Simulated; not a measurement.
**AlN₃H₈: nudged elastic band**

AlN₃H₈, computed with RKS PBE0/6-31G*.

One setting was made poor on purpose. It belongs to a series of runs on one base structure; here: band between the two ends.

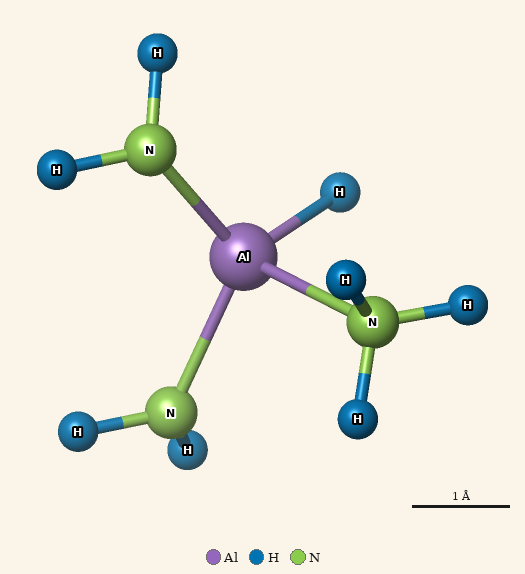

*The structure as given in the input (ball-and-stick view, seen at a tilt). Sticks mark near contacts.*

### The input
```yaml
crystal:
  periodic: [false, false, false]
  atoms:
    - { symbol: Al, position_ang: [-0.001624, 0.064048, 0.081866] }
    - { symbol: H, position_ang: [-0.105329, -0.940924, 1.338111] }
    - { symbol: "N", position_ang: [1.60495, 0.208058, -0.78167] }
    - { symbol: H, position_ang: [2.365517, -0.393191, -0.4873] }
    - { symbol: H, position_ang: [1.641299, 0.272773, -1.791954] }
    - { symbol: "N", position_ang: [-1.508647, 0.353453, -0.914737] }
    - { symbol: H, position_ang: [-2.338226, -0.18722, -0.700073] }
    - { symbol: H, position_ang: [-1.451436, 0.436644, -1.922726] }
    - { symbol: "N", position_ang: [0.040425, 1.891828, 1.047595] }
    - { symbol: H, position_ang: [0.901593, 2.344095, 0.7453] }
    - { symbol: H, position_ang: [-0.757041, 2.411444, 0.684725] }
    - { symbol: H, position_ang: [0.003119, 1.883892, 2.063663] }
basis:
  gaussian: { orbitals: "6-31G*" }
hamiltonian:
  xc: pbe0
neb:
  order_check: false
  images: 3
  f_tol: 0.05
  max_iterations: 37
  climbing: false
  final_atoms:
    - { symbol: Al, position_ang: [-0.00366195, 0.73275129, -0.68945892] }
    - { symbol: H, position_ang: [0.25033711, 0.3372359, 3.44010692] }
    - { symbol: "N", position_ang: [1.53279414, -0.07417634, -1.08864152] }
    - { symbol: H, position_ang: [1.69806721, -0.61998463, -1.92145226] }
    - { symbol: H, position_ang: [2.35576587, -0.06777902, -0.50414263] }
    - { symbol: "N", position_ang: [-1.51703494, 0.23480592, -1.48654809] }
    - { symbol: H, position_ang: [-1.66314495, -0.65590269, -1.93875313] }
    - { symbol: H, position_ang: [-2.3544601, 0.79601285, -1.53952614] }
    - { symbol: "N", position_ang: [-0.02578142, 2.03475875, 0.53062679] }
    - { symbol: H, position_ang: [0.77855364, 2.57715509, 0.81059219] }
    - { symbol: H, position_ang: [-0.85824061, 2.38706184, 0.98063002] }
    - { symbol: H, position_ang: [0.20140599, 0.66296104, 2.76936677] }
  initial_path:
    images:
      - { positions_ang: [[-0.001624, 0.064048, 0.081866], [-0.105329, -0.940924, 1.338111], [1.60495, 0.208058, -0.78167], [2.365517, -0.393191, -0.4873], [1.641299, 0.272773, -1.791954], [-1.508647, 0.353453, -0.914737], [-2.338226, -0.18722, -0.700073], [-1.451436, 0.436644, -1.922726], [0.040425, 1.891828, 1.047595], [0.901593, 2.344095, 0.7453], [-0.757041, 2.411444, 0.684725], [0.003119, 1.883892, 2.063663]] }
      - { positions_ang: [[-0.00327541, 0.03240125, 0.04404832], [-0.06838287, -0.46080919, 1.62703378], [1.63792858, 0.09484267, -0.85606409], [2.25046515, -0.66730053, -0.82708993], [1.88647552, 0.58343882, -1.50156004], [-1.58137953, 0.17734322, -0.94577101], [-2.33372659, -0.49871623, -0.78987655], [-1.67048582, 0.62479402, -1.76968712], [0.06898072, 2.00152943, 0.86742362], [0.69030481, 2.34190297, 1.19738298], [-0.49603539, 2.6509484, 0.36750084], [0.01373084, 1.46452517, 1.94945922]] }
      - { positions_ang: [[-0.00492682, 0.0007545, 0.00623064], [-0.03143675, 0.01930561, 1.91595655], [1.67090715, -0.01837266, -0.93045819], [2.1354133, -0.94141006, -1.16687987], [2.13165204, 0.89410464, -1.21116609], [-1.65411206, 0.00123343, -0.97680502], [-2.32922719, -0.81021246, -0.87968011], [-1.88953565, 0.81294404, -1.61664825], [0.09753644, 2.11123086, 0.68725224], [0.47901663, 2.33971095, 1.64946595], [-0.23502979, 2.89045279, 0.05027668], [0.02434267, 1.04515834, 1.83525545]] }
      - { positions_ang: [[-0.00429438, 0.3667529, -0.34161414], [0.10945018, 0.17827076, 2.67803174], [1.60185065, -0.0462745, -1.00954986], [1.91674025, -0.78069734, -1.54416606], [2.24370896, 0.41316281, -0.85765436], [-1.5855735, 0.11801968, -1.23167656], [-1.99618607, -0.73305758, -1.40921662], [-2.12199787, 0.80447845, -1.57808719], [0.03587751, 2.07299481, 0.60893952], [0.62878514, 2.45843302, 1.23002907], [-0.5466352, 2.63875732, 0.51545335], [0.11287433, 0.85405969, 2.30231111]] }
      - { positions_ang: [[-0.00366195, 0.73275129, -0.68945892], [0.25033711, 0.3372359, 3.44010692], [1.53279414, -0.07417634, -1.08864152], [1.69806721, -0.61998463, -1.92145226], [2.35576587, -0.06777902, -0.50414263], [-1.51703494, 0.23480592, -1.48654809], [-1.66314495, -0.65590269, -1.93875313], [-2.3544601, 0.79601285, -1.53952614], [-0.02578142, 2.03475875, 0.53062679], [0.77855364, 2.57715509, 0.81059219], [-0.85824061, 2.38706184, 0.98063002], [0.20140599, 0.66296104, 2.76936677]] }
```

Run as:
```bash
dft run input.yaml --threads 1 --pin off --max-ram 2048MiB --backend cpu --events-out ev --progress --plain --runs-dir out
```

### What the program printed
```
Engine: dft, x86_64-unknown-linux-gnu
Functional definition: PBE0
  parameter a = 0.25
  parameter kappa = 0.804
  parameter beta = 0.06672455060314922
  exchange = (1 - a)*pbe_x(kappa = kappa, mu = beta*pi^2/3) + a*exact_x
  correlation = pbe_c(beta = beta)
928 factors; integrals over basis functions are off by at most 4.0e-4 eV
mean field evaluation 1: about -11177.0042 eV, gradient 8.4e1 eV
mean field evaluation 2: about -11163.9695 eV, gradient 1.1e2 eV
mean field evaluation 4: about -11190.5462 eV, gradient 5.0e0 eV
mean field evaluation 8: about -11190.6078 eV, gradient 6.6e-2 eV
mean field evaluation 16: about -11190.6078 eV, gradient 4.1e-5 eV
mean field -11190.60781916 eV, -411.2472520877 hartree, gradient 4.1e-5 eV, S^2 0.000000; 0 other end points of the search recorded, 0 dependent functions left out
the calculation of the forces begins
reference -11190.60785135 eV, -411.2472532706 hartree; 21, 21 occupied and 59, 59 virtual orbitals, 928 factors
928 factors; integrals over basis functions are off by at most 8.2e-4 eV
mean field -11190.06544736 eV, -411.2273202918 hartree, gradient 2.3e-5 eV, S^2 0.000000; 0 other end points of the search recorded, 0 dependent functions left out
[... from here on the field's lines of each further geometry are left out, up to the last ...]
NEB iter   1: max|band force component| = 1.979e1 eV/Å  barrier→ = 5.2301 eV  barrier← = 4.6877 eV  Δτ_max = 0.2000 Å  (127 SCF iters)
NEB iter   2: max|band force component| = 3.215e0 eV/Å  barrier→ = 2.9845 eV  barrier← = 2.4422 eV  Δτ_max = 0.2000 Å  (86 SCF iters)
NEB iter   3: max|band force component| = 3.056e0 eV/Å  barrier→ = 2.1745 eV  barrier← = 1.6322 eV  Δτ_max = 0.1988 Å  (83 SCF iters)
NEB iter   4: max|band force component| = 1.911e0 eV/Å  barrier→ = 1.4844 eV  barrier← = 0.9420 eV  Δτ_max = 0.2000 Å  (81 SCF iters)
NEB iter   5: max|band force component| = 5.553e-1 eV/Å  barrier→ = 1.1730 eV  barrier← = 0.6306 eV  Δτ_max = 0.2000 Å  (81 SCF iters)
NEB iter   6: max|band force component| = 4.590e-1 eV/Å  barrier→ = 1.0043 eV  barrier← = 0.4619 eV  Δτ_max = 0.1945 Å  (82 SCF iters)
NEB iter   7: max|band force component| = 1.046e0 eV/Å  barrier→ = 0.9787 eV  barrier← = 0.4363 eV  Δτ_max = 0.0997 Å  (80 SCF iters)
NEB iter   8: max|band force component| = 3.935e-1 eV/Å  barrier→ = 0.8887 eV  barrier← = 0.3463 eV  Δτ_max = 0.1989 Å  (81 SCF iters)
NEB iter   9: max|band force component| = 6.789e-1 eV/Å  barrier→ = 0.8062 eV  barrier← = 0.2639 eV  Δτ_max = 0.0999 Å  (81 SCF iters)
NEB iter  10: max|band force component| = 3.087e-1 eV/Å  barrier→ = 0.7530 eV  barrier← = 0.2106 eV  Δτ_max = 0.2000 Å  (77 SCF iters)
NEB iter  11: max|band force component| = 9.563e-1 eV/Å  barrier→ = 0.7409 eV  barrier← = 0.1985 eV  Δτ_max = 0.0995 Å  (81 SCF iters)
NEB iter  12: max|band force component| = 3.239e-1 eV/Å  barrier→ = 0.7006 eV  barrier← = 0.1583 eV  Δτ_max = 0.1995 Å  (83 SCF iters)
NEB iter  13: max|band force component| = 3.370e-1 eV/Å  barrier→ = 0.6624 eV  barrier← = 0.1200 eV  Δτ_max = 0.1008 Å  (81 SCF iters)
NEB iter  14: max|band force component| = 4.980e-1 eV/Å  barrier→ = 0.6449 eV  barrier← = 0.1025 eV  Δτ_max = 0.0503 Å  (80 SCF iters)
NEB iter  15: max|band force component| = 2.449e-1 eV/Å  barrier→ = 0.6231 eV  barrier← = 0.0807 eV  Δτ_max = 0.1001 Å  (81 SCF iters)
NEB iter  16: max|band force component| = 8.104e-2 eV/Å  barrier→ = 0.6050 eV  barrier← = 0.0627 eV  Δτ_max = 0.1994 Å  (82 SCF iters)
NEB iter  17: max|band force component| = 1.605e-1 eV/Å  barrier→ = 0.5896 eV  barrier← = 0.0472 eV  Δτ_max = 0.1009 Å  (80 SCF iters)
NEB iter  18: max|band force component| = 2.009e-1 eV/Å  barrier→ = 0.5927 eV  barrier← = 0.0503 eV  Δτ_max = 0.0501 Å  (80 SCF iters)
NEB iter  19: max|band force component| = 7.277e-2 eV/Å  barrier→ = 0.5877 eV  barrier← = 0.0454 eV  Δτ_max = 0.1002 Å  (74 SCF iters)
the calculation of the forces begins
reference -11190.03398025 eV, -411.2261638967 hartree; 21, 21 occupied and 59, 59 virtual orbitals, 928 factors
928 factors; integrals over basis functions are off by at most 8.4e-4 eV
mean field evaluation 512: about -11190.0222 eV, gradient 6.0e-6 eV
mean field -11190.02222710 eV, -411.2257319766 hartree, gradient 6.0e-6 eV, S^2 0.000000; 1 other end points of the search recorded, 0 dependent functions left out
the calculation of the forces begins
reference -11190.02225956 eV, -411.2257331692 hartree; 21, 21 occupied and 59, 59 virtual orbitals, 928 factors
NEB iter  20: max|band force component| = 3.957e-2 eV/Å  barrier→ = 0.5856 eV  barrier← = 0.0432 eV  Δτ_max = 0.0000 Å  (159 SCF iters)
```

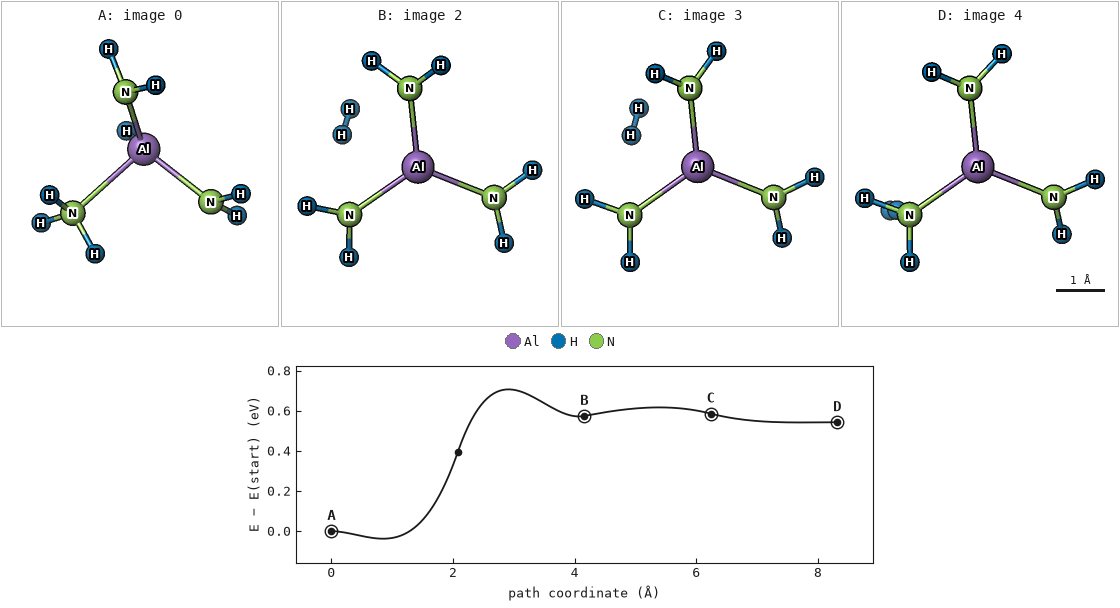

*Images of the last band (counted from 0; ball-and-stick, seen at a tilt) above the energy along the path; the line is a cubic interpolation that uses the forces.*

The highest image is number 3, 0.586 eV above the start and 0.043 eV above the end; the end lies 0.542 eV above the start. The path is 8.31 Å long. The band converged in 20 iterations.

```
Total energy: -11190.02225956 eV, -411.2257331692 hartree
Atom 0 at     0.123486     0.821111    -0.567249 Å, force    -0.006487     0.021669    -0.017113 eV/Å
Atom 1 at    -0.526027    -0.299287     2.677232 Å, force     0.004306     0.013958     0.011732 eV/Å
Atom 2 at     1.648571     0.030320    -1.036561 Å, force    -0.001104    -0.014109     0.004316 eV/Å
Atom 3 at     1.714662    -0.710244    -1.719338 Å, force     0.001514     0.007215    -0.012228 eV/Å
Atom 4 at     2.566048     0.276525    -0.695449 Å, force    -0.000328    -0.017567     0.027620 eV/Å
Atom 5 at    -1.442347     0.098355    -1.021300 Å, force     0.008463    -0.005338    -0.005777 eV/Å
Atom 6 at    -1.631482    -0.891419    -1.061502 Å, force     0.030384    -0.056456    -0.046846 eV/Å
Atom 7 at    -2.288972     0.616452    -1.199028 Å, force    -0.036770     0.055072     0.032034 eV/Å
Atom 8 at     0.179004     2.348427     0.352135 Å, force    -0.003306    -0.003455    -0.002998 eV/Å
Atom 9 at     0.992175     2.937302     0.458579 Å, force    -0.001514     0.005026    -0.015310 eV/Å
Atom 10 at    -0.619144     2.769001     0.805220 Å, force    -0.003811    -0.013772     0.012754 eV/Å
Atom 11 at    -0.321374     0.348357     2.370061 Å, force     0.008654     0.007758     0.011815 eV/Å
Dipole moment:     0.000789     0.021084    -0.001696 e Å
this run last wrote the band of iteration 20 to [file]
```

### The last band as extended XYZ (Å, eV, eV/Å)
```
12
Properties=species:S:1:pos:R:3:forces:R:3 image=0 energy=-11190.60782
Al   -0.0016    0.0640    0.0819   -0.0025   0.0097   0.0024
H    -0.1053   -0.9409    1.3381    0.0003   0.0089   0.0027
N     1.6050    0.2081   -0.7817    0.0073  -0.0034   0.0007
H     2.3655   -0.3932   -0.4873    0.0028  -0.0045  -0.0046
H     1.6413    0.2728   -1.7920   -0.0007  -0.0041  -0.0058
N    -1.5086    0.3535   -0.9147   -0.0064  -0.0041   0.0004
H    -2.3382   -0.1872   -0.7001   -0.0017  -0.0044  -0.0049
H    -1.4514    0.4366   -1.9227    0.0001  -0.0038  -0.0057
N     0.0404    1.8918    1.0476    0.0013   0.0088  -0.0047
H     0.9016    2.3441    0.7453   -0.0048   0.0017   0.0153
H    -0.7570    2.4114    0.6847    0.0046   0.0005   0.0156
H     0.0031    1.8839    2.0637   -0.0003  -0.0050  -0.0114
12
Properties=species:S:1:pos:R:3:forces:R:3 image=1 energy=-11190.21461
Al    0.0472    0.2053   -0.0077   -0.0573  -0.4237   0.3660
H    -0.2129   -0.4368    1.5635    0.2131  -0.0106  -0.6974
N     1.5742    0.1162   -0.9947   -0.0753  -0.0416   0.1011
H     1.7890   -0.7408   -1.4900   -0.0006   0.0188  -0.0076
H     2.4369    0.6298   -0.8718   -0.0971   0.0058   0.1208
N    -1.4854    0.1443   -0.9636   -0.0502   0.0200   0.0432
H    -2.3425   -0.1268   -0.5011   -0.0666  -0.1561  -0.0152
H    -1.5299   -0.1398   -1.9335    0.0387   0.1631  -0.0156
N     0.0598    2.0079    0.9622   -0.0499  -0.1609   0.2846
H     0.9194    2.5459    1.0546   -0.0141  -0.1046   0.0988
H    -0.6977    2.6402    0.7055   -0.0088  -0.1534   0.0244
H    -0.1634    1.4996    1.8395    0.1681   0.8433  -0.3031
12
Properties=species:S:1:pos:R:3:forces:R:3 image=2 energy=-11190.03395
Al    0.1398    0.8644   -0.5591    0.0105  -0.0190   0.0054
H    -0.5637   -0.4942    2.5540   -0.0054   0.0053   0.0271
N     1.6720    0.1697   -1.1449   -0.0135   0.0171  -0.0113
H     1.7546   -0.7609   -1.5275    0.0081  -0.0087   0.0006
H     2.5834    0.5915   -1.0452    0.0093   0.0179  -0.0300
N    -1.4162    0.1496   -1.0526   -0.0397   0.0100  -0.0046
H    -2.2534    0.1582   -0.4899   -0.0282   0.0501   0.0468
H    -1.6096   -0.2833   -1.9423    0.0566  -0.0542  -0.0506
N     0.1587    2.2544    0.5591    0.0116   0.0280   0.0151
H     0.9865    2.6452    0.9859   -0.0051  -0.0373   0.0259
H    -0.6343    2.8572    0.7259   -0.0022  -0.0112  -0.0171
H    -0.4232    0.1932    2.2995   -0.0020   0.0018  -0.0074
12
Properties=species:S:1:pos:R:3:forces:R:3 image=3 energy=-11190.02223
Al    0.1235    0.8211   -0.5672   -0.0065   0.0217  -0.0171
H    -0.5260   -0.2993    2.6772    0.0043   0.0140   0.0117
N     1.6486    0.0303   -1.0366   -0.0011  -0.0141   0.0043
H     1.7147   -0.7102   -1.7193    0.0015   0.0072  -0.0122
H     2.5660    0.2765   -0.6954   -0.0003  -0.0176   0.0276
N    -1.4423    0.0984   -1.0213    0.0085  -0.0053  -0.0058
H    -1.6315   -0.8914   -1.0615    0.0304  -0.0565  -0.0468
H    -2.2890    0.6165   -1.1990   -0.0368   0.0551   0.0320
N     0.1790    2.3484    0.3521   -0.0033  -0.0035  -0.0030
H     0.9922    2.9373    0.4586   -0.0015   0.0050  -0.0153
H    -0.6191    2.7690    0.8052   -0.0038  -0.0138   0.0128
H    -0.3214    0.3484    2.3701    0.0087   0.0078   0.0118
12
Properties=species:S:1:pos:R:3:forces:R:3 image=4 energy=-11190.06545
Al   -0.0037    0.7328   -0.6895   -0.0013  -0.0004  -0.0014
H     0.2503    0.3372    3.4401    0.0002   0.0018  -0.0042
N     1.5328   -0.0742   -1.0886   -0.0008  -0.0003   0.0001
H     1.6981   -0.6200   -1.9215    0.0007  -0.0006  -0.0002
H     2.3558   -0.0678   -0.5041    0.0008  -0.0001   0.0005
N    -1.5170    0.2348   -1.4865   -0.0034  -0.0023  -0.0024
H    -1.6631   -0.6559   -1.9388    0.0024   0.0021   0.0015
H    -2.3545    0.7960   -1.5395    0.0019   0.0006   0.0012
N    -0.0258    2.0348    0.5306   -0.0006   0.0012   0.0017
H     0.7786    2.5772    0.8106    0.0000  -0.0003  -0.0005
H    -0.8582    2.3871    0.9806   -0.0002   0.0003  -0.0004
H     0.2014    0.6630    2.7694    0.0004  -0.0021   0.0039
```

### Summary

- outcome: converged
- highest image above the start: 0.586 eV
- highest image above the end: 0.043 eV
- hardware: 1 thread of Intel Xeon @ 2.50GHz (Skylake/Cascade Lake), 32 GiB of memory available, shared host
- wall time: 4.6 min
- peak memory: 0.18 GiB

A deliberately poor setting: few images. Whether the highest image is a saddle point, and of what order, was not checked.
